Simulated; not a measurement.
# Phonon sideband, S = 9.7

A model of a colour centre with displaced harmonic modes; the modes are chosen for illustration and stand for no material. The left panel shows two vibrations and how strongly an electronic transition excites each, the right one the spectrum that follows at 200 K. The transition without any vibration lies at 2.374 eV (dashed).

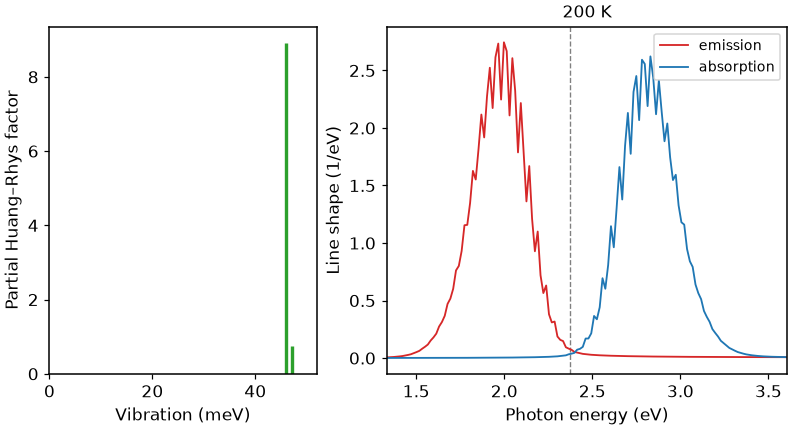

The Huang–Rhys factors add up to 9.67, the mean number of quanta that the transition leaves behind at low temperature. The mode at 46.0 meV carries the largest part of the relaxation energy, which is 0.45 eV in all. At absolute zero the zero-phonon line has a share exp(−9.67) = 6.3 × 10⁻⁵ of the line shape, before the factor of the photon energy that emission and absorption add, so the spectrum is all sideband. Emission peaks at 1.998 eV and absorption at 2.830 eV, on either side of the zero-phonon line.

Unless a measurement is named, the values are calculated.

Cost of the run (sum-sidebands (post-processing)): 0.25 s of wall time on 1 thread of Arm Neoverse N1, shared host.
